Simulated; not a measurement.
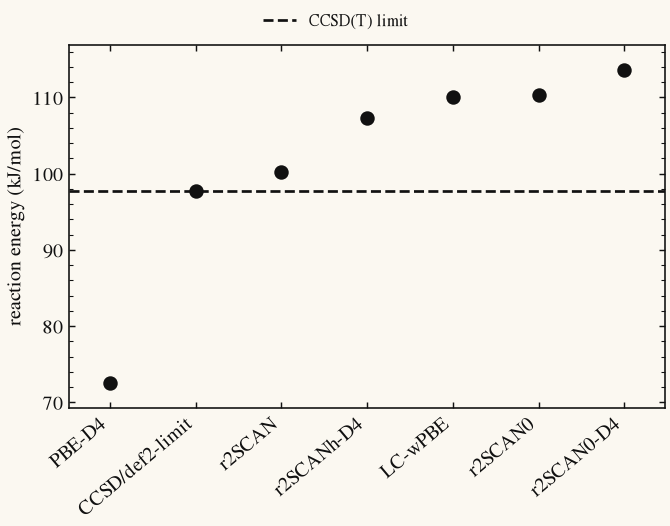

Electronic reaction energy of GeSiH₄OClF ([F][GeH]([Cl])[O][SiH3]) → GeClF ([F][Ge][Cl]) [singlet] + SiH₄O (O[SiH3]) (SMILES in brackets) at several levels (functionals in def2-TZVPP unless a basis is named), isolated molecules at PBE0-D4 triple-zeta geometries, minima by their frequencies, no zero-point or thermal terms. The line is frozen-core CCSD(T) at the basis limit (MP2 extrapolated from triple and quadruple zeta, plus CCSD(T) less MP2 in a smaller set). No dispersion term is added to r2SCAN, LC-wPBE and r2SCAN0. The limit lies 17.5 kJ/mol from CCSD(T)/def2-TZVPP, so the line itself is uncertain by a part of that.

### Which level comes closest to the line (CCSD(T) limit), and which misses most?

Closest CCSD/def2-limit (97.7 kJ/mol), against 97.7 kJ/mol; farthest PBE-D4 (72.5 kJ/mol).

### What range do the values span, the line included?

From 72.5 kJ/mol (PBE-D4) to 113.6 kJ/mol (r2SCAN0-D4).

Known limits of this run: no scalar relativity up to krypton; outer-core shells are correlated without core-valence functions, which makes the correlated values less sure; one conformer of each flexible molecule.
